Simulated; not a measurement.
# Layer-resolved density of states of K/Ni(110)

The density of states of K/Ni(110), projected onto the atoms of each layer (RPBE, 5 × 6 k-points in the plane). Symbols along the top name the layers, the dashed line is the Fermi level. The brightest or darkest 1 % of values share one colour.

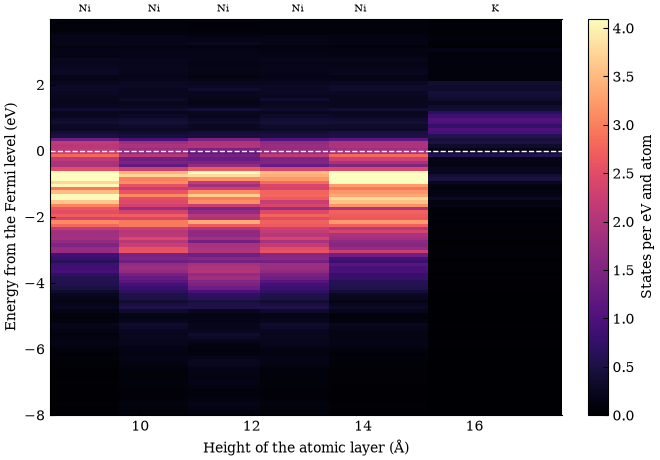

Within 1 eV of the Fermi level the Ni layers at 9.0 and 13.9 Å have the most states, 2.02 per eV and atom, and the K layer at 16.4 Å (one atom a cell, where full layers have four) the fewest, 0.49. There is one K atom to 35.0 Å² of surface. K sits on the upper face alone. The lower face is bare.

Values given without a source come from calculations.

Cost of the run (relaxation of atoms and DOS, RPBE, spin-polarised, KNi20, 21 atoms, k-mesh 5×6×1, cutoff 420 eV): 30 min of wall time on 4 threads of Arm Neoverse V2, shared host.
